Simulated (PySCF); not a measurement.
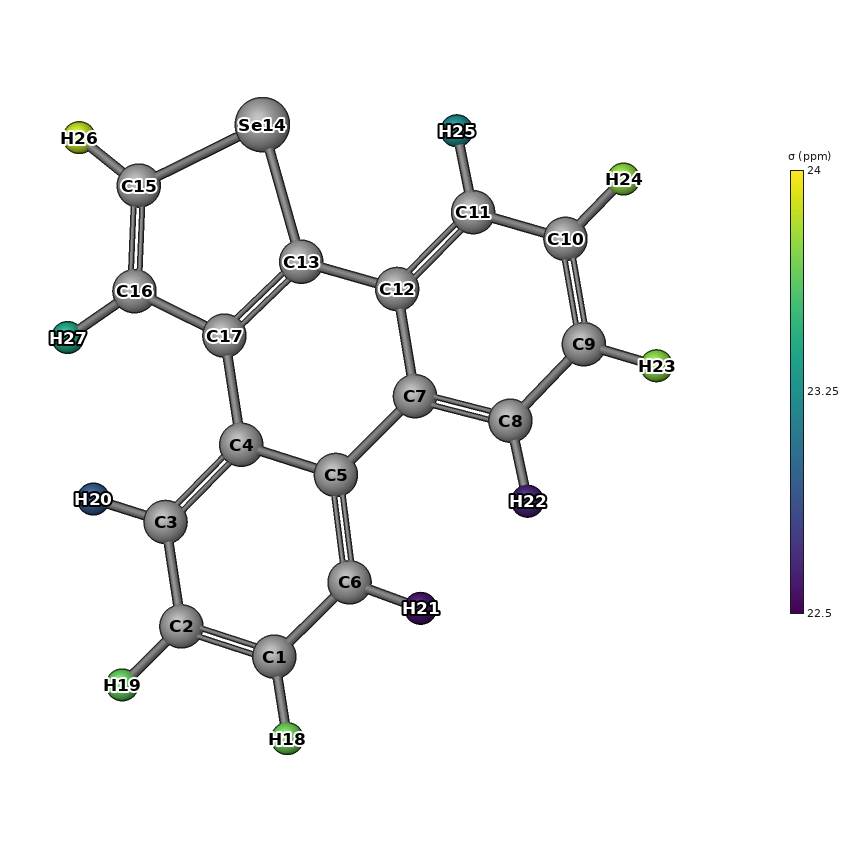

Atoms are coloured by their isotropic NMR shieldings (H only, the others grey). The geometry was computed by an optimisation with GFN2-xTB. No frequency run is at hand to confirm it as a minimum. Level of theory: GIAO PBE0/pcSseg-1 NMR shielding, non-relativistic, gas phase (PySCF 2.14.0).

Question: Which H atom is the most shielded (lowest chemical shift)?

Answer: H26 (23.85 ppm).

Question: Which H atom is the least shielded (highest chemical shift)?

Answer: H21 (22.59 ppm).

Question: How wide is the range of H shifts?

Answer: 1.26 ppm.

List the isotropic NMR shieldings of the H atoms.

```
atom  σ (ppm)
 H18    23.68
 H19    23.64
 H20    22.93
 H21    22.59
 H22    22.65
 H23    23.73
 H24    23.75
 H25    23.21
 H26    23.85
 H27    23.39
```

The geometry is semi-empirical. Around Se such bond lengths and angles can be off by a tenth of an ångström or more and by several degrees, and values that hang on the shape move with them.

The PBE0/pcSseg-1 NMR shielding run behind this (27 atoms in its input) took 72 s (wall time) on one thread of Arm Neoverse V1, with a peak memory of 0.85 GiB. The host was shared with other jobs.
